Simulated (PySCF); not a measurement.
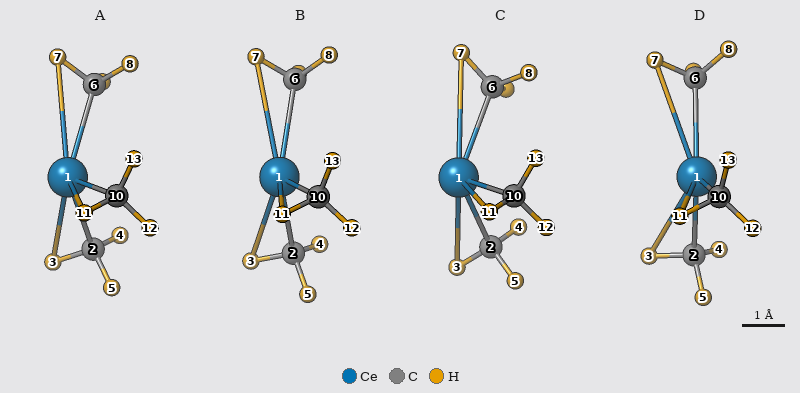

4 geometries from one relaxation of C3H9Ce, in shuffled order. A ball-and-stick model, seen from a free direction.

The start is a saddle point found before, displaced along its imaginary mode.

Level of theory: PySCF 2.14.0, RKS r2SCAN, Ce lcecp-1-SVP with ECP47, C def2-SVP, H def2-SVP; non-relativistic Hamiltonian with scalar-relativistic core potentials; density fitting. Set-up: symmetry kept (C3).

> Put them in the order of the run, from the start to the converged end.

D, B, A, C. They are steps 0, 3, 7, 20, at +5.70 kcal/mol, +2.81 kcal/mol, +0.81 kcal/mol relative to the last. The atom that moves furthest after the best rigid fit is the Ce atom (0.93 Å). Largest moves by element: Ce 0.93 Å, H 0.64 Å, C 0.25 Å. Near-neighbour distances that change, for instance: Ce–H 3.002 → 3.101 Å, C–Ce 2.507 → 2.474 Å, C–H 1.136 → 1.110 Å. Among the angles between lasting bonds that change: C–Ce–C 119.6° → 105.2°, Ce–C–H 104.6° → 114.4°, Ce–C–H 117.1° → 110.5°. After 20 geometry steps the energy has fallen by 5.70 kcal/mol. Largest force component: 0.53 eV/Å at the start, 0.012 eV/Å at the end.

The PySCF run behind this (13 atoms in its input) needed 1.8 min (wall time) on 2 threads of AMD EPYC 9R45 (Zen 5). The host was shared, so the time is rough.
